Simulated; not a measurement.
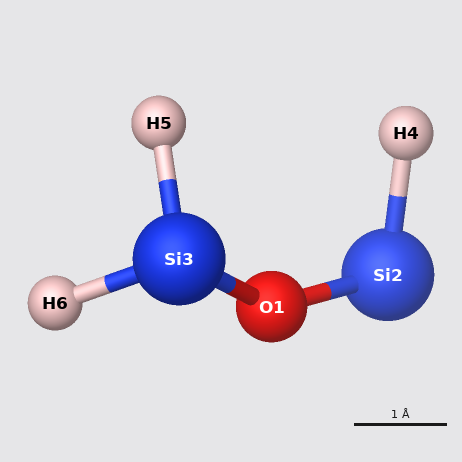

Orthographic view with a scale bar. Charge −1, singlet. Computed geometry: PBE-D4/def2-SVPD optimisation. No frequency run is at hand to confirm it as a minimum.

Give an XYZ file in the frame of the picture: x to the right, y up, z towards the viewer, origin at the mean of the atomic positions.

```xyz
6
H3OSi2
O    0.31  -0.80  -0.24
Si   1.59  -0.45  -1.25
Si  -0.70  -0.28   1.15
H    1.78   1.10  -0.94
H   -0.92   1.21   0.73
H   -2.06  -0.76   0.56
```

The calculation behind this (6 atoms in its input) took 7.5 s on 2 threads of AMD EPYC 9R45. The host was shared with other jobs. The program was a development build.
